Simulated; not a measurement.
# Ligand exchange: C3H7Cl + GaH2I → C2H4ClI + GaH2(CH3)

Species: C3H7Cl (2-chloropropane) `CC(C)Cl`, singlet; GaH2I `[GaH2][I]`, singlet; C2H4ClI `CC(Cl)I`, singlet; GaH2(CH3), singlet. The partners trade CH3 for I: C–CH3 and Ga–I bonds give way to C–I and Ga–CH3.

Shapes, held fixed at every level: PBE0-D4/def2-TZVP. Programs: an electronic-structure code. Electronic energies: no zero-point or thermal term.

```csv
level,kind,ΔE (kJ/mol),less CCSD(T)/def2-TZVPP
HF/def2-SVP,Hartree–Fock,+222.2,+48.2
HF/def2-TZVPP,Hartree–Fock,+210.0,+36.0
SPW92/def2-TZVPP,LDA,+172.5,-1.5
BHLYP-D4/def2-TZVPP,global hybrid,+189.0,+15.0
B2PLYP/def2-TZVPP,double hybrid,+176.8,+2.8
MP2/def2-TZVPP,perturbation theory,+171.8,-2.2
CCSD(T)/def2-TZVPP,coupled cluster or CI,+174.0,0.0
```

The highest level, CCSD(T)/def2-TZVPP, gives ΔE = +174.0 kJ/mol; the levels span +171.8 to +222.2. The column of differences is taken from that level and isn't an error. No measured value is set beside it here. For atoms past krypton def2 sets carry core potentials with scalar relativity. Relativity is left out for Ga. Outer-core shells of Ga, I are correlated in most correlated rows, in sets that cover them unevenly.

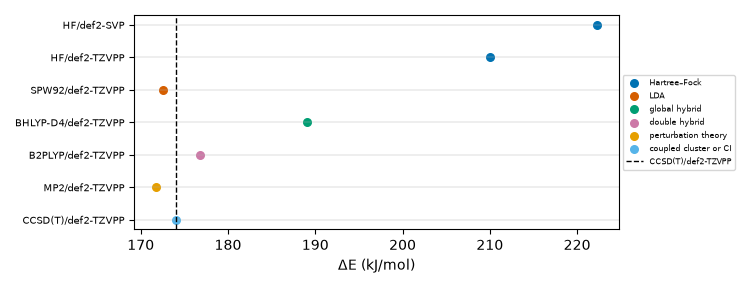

The values of the table, level by level.

Cost: 23 timed runs behind this (inputs of 4 to 11 atoms) took 0.6 s to 6.8 min of wall time each (median 3.7 s), on 2 to 4 threads of Arm Neoverse V1 (where recorded). For example: BHLYP-D4/def2-TZVPP single point (4 runs), 1.3 to 4.2 s each; PBE0-D4/def2-TZVP vibrational analysis (3 runs), 29 s to 3.4 min each. Each time covers all that its run computed. Some hosts were shared with other jobs. The program was a development build.
